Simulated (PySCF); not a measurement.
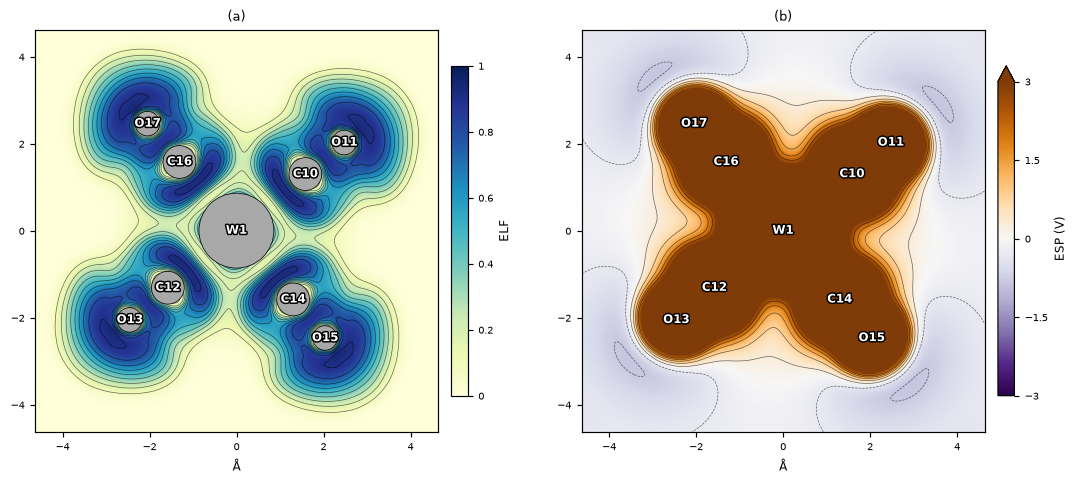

The picture shows: C$_{4}$H$_{6}$As$_{2}$O$_{4}$W (trans-W(AsH3)2(CO)4). (a) ELF; (b) molecular electrostatic potential on the plane of atoms C10, W1 and C16. Grey discs cover the atomic cores in the ELF map.

Geometry: PBE0-D3(BJ)/def2-SVP; core potentials replace the inner electrons of W.

All numbers below come from B3LYP/def2-SVPD, SCF density, gas phase, scalar-relativistic core potentials on the heavy atoms (PySCF).

The calculation's input:

```
{"job": {"kind": "uv", "xc": "B3LYP", "basis": "def2-SVPD", "ip": false, "nstates": 10}, "charge": 0, "multiplicity": 1}
W     -0.006442    -0.002206     0.005257
As    -0.016772    -0.010666     2.551225
H     -1.309690    -0.187481     3.322775
H      0.486605     1.194027     3.321690
H      0.784640    -1.050881     3.308981
As     0.020172     0.003986    -2.540776
H     -0.279397    -1.263527    -3.316712
H      1.282153     0.377609    -3.293013
H     -0.919958     0.909428    -3.312030
C      2.043680     0.000453     0.021155
O      3.193027     0.007578     0.014480
C     -2.056951     0.009689    -0.023697
O     -3.205883     0.022116    -0.034239
C     -0.004276     2.047223     0.009030
O     -0.002616     3.196599     0.020581
C     -0.014369    -2.052686     0.006456
O     -0.022452    -3.201841    -0.000913
```

Launched as:

```sh
OMP_NUM_THREADS=2 python probes_run.py task.json out
```

Q: Read the bonding off the picture.

A: The section cuts through W, C and O sites.
C–O (1.15 Å): the ELF peaks at about 0.85 between the atoms (a multiple bond).
C–W (2.05 Å): the ELF peaks at about 0.90 in the valence shell of C, 0.6 Å from its nucleus, and is about 0.15 at the midpoint.
The ELF also peaks beside O15, O13, O11 and O17, away from the bonds: lone-pair regions.
Outside the dense part of the molecule the potential is most negative (−0.9 V) near O15.

Run time: the TDDFT B3LYP/def2-SVPD run behind this (17 atoms in its input) needed 74 s (wall time) on 2 threads of Intel Xeon 6975P-C, with a peak memory of 2.2 GiB. The host was shared with other jobs.
